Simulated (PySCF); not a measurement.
C$_{7}$H$_{3}$F$_{2}$N

```yaml
atoms:
  - { symbol: N, position_ang: [3.6437, 0.0708, -0.1072] }
  - { symbol: C, position_ang: [2.4991, 0.0526, -0.0730] }
  - { symbol: C, position_ang: [1.0835, 0.0338, -0.0324] }
  - { symbol: C, position_ang: [0.3684, 1.2300, -0.0905] }
  - { symbol: C, position_ang: [-1.0123, 1.2095, -0.0520] }
  - { symbol: C, position_ang: [-1.6779, -0.0017, 0.0430] }
  - { symbol: F, position_ang: [-3.0158, -0.0177, 0.0777] }
  - { symbol: C, position_ang: [-0.9641, -1.1964, 0.1018] }
  - { symbol: F, position_ang: [-1.6134, -2.3644, 0.1944] }
  - { symbol: C, position_ang: [0.4160, -1.1865, 0.0663] }
  - { symbol: H, position_ang: [0.8973, 2.1672, -0.1663] }
  - { symbol: H, position_ang: [-1.5876, 2.1207, -0.0937] }
  - { symbol: H, position_ang: [0.9588, -2.1175, 0.1142] }
```

Geometry: GFN2-xTB.

Theory: PBE0/pcSseg-1, SCF density, gas phase, non-relativistic in PySCF 2.14.0.

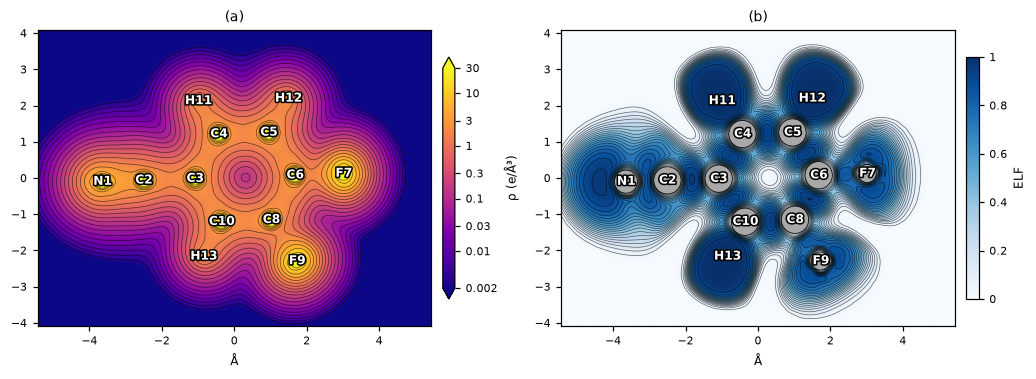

Figure 1. (a) electron density; (b) electron localisation function on the molecular plane. Grey discs cover the atomic cores in the ELF map.

### Interpret the plot.

The plane passes through N, C, F and H nuclei.
C–N (1.15 Å): ρ is about 3.6 e/Å³ halfway; the ELF peaks at about 0.85 between the atoms; a short, multiple covalent bond.
C–F (1.34 Å): ρ is about 2.3 e/Å³ halfway; the ELF peaks at about 0.85 between the atoms (a polar covalent bond).
C–C (1.38 Å): ρ at the midpoint is about 2.1 e/Å³; the ELF peaks at about 0.95 between the atoms (localised, covalent bonding).
C–H (1.08 Å): ρ is about 2 e/Å³ halfway; the ELF climbs to about 1 towards the hydrogen, as it does in any bond to H: a covalent bond by its length.
The ELF also peaks beside F9, F7 and N1, away from the bonds: lone-pair regions.

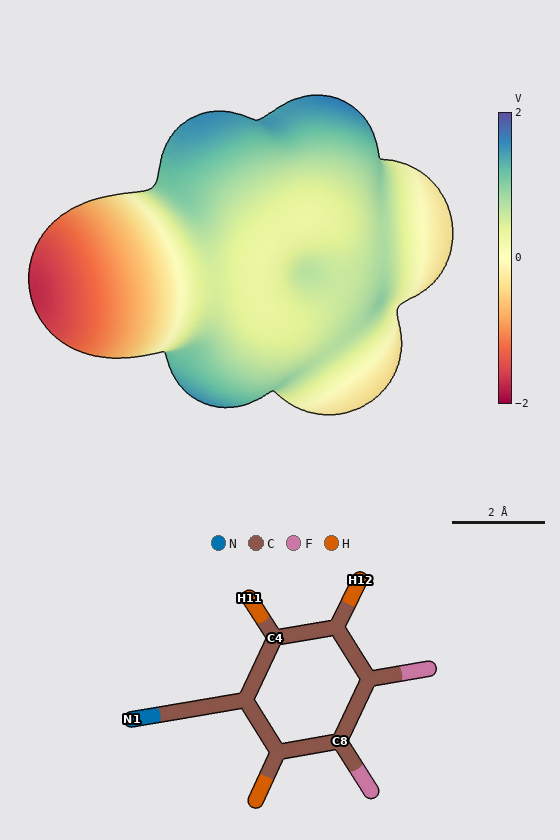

Figure 2. The molecular electrostatic potential painted on the density surface at 0.002 e/bohr³, seen at a tilt; the colour scale runs from red (negative) to blue (positive). The bare structure is drawn below in the same view.

### Where is the surface potential most negative and most positive?

The most negative region (about −1.7 V) lies over N1, the most positive (about +1.6 V) over H12 and H13. N1 is a likely acceptor of a hydrogen bond.

### What dipole moment does the calculation give?

Its dipole moment is 2.64 D.

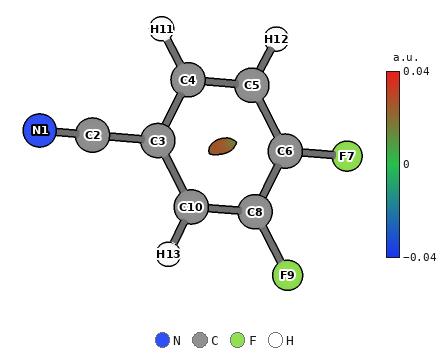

Figure 3. Non-covalent interaction (NCI) plot: the surface where the reduced density gradient is 0.5, for densities under 0.05 a.u., coloured by sign(λ₂)ρ; seen at a tilt.

### Identify the weak interactions.

Inside the ring or cage of C3, C4, C5, C6, C8 and C10: steric crowding (red).

Run time: the PBE0/pcSseg-1 NMR shielding run behind this (13 atoms in its input) took 31 s on one thread of Arm Neoverse V1, with a peak memory of 0.83 GiB. The host was shared, so the time is rough.
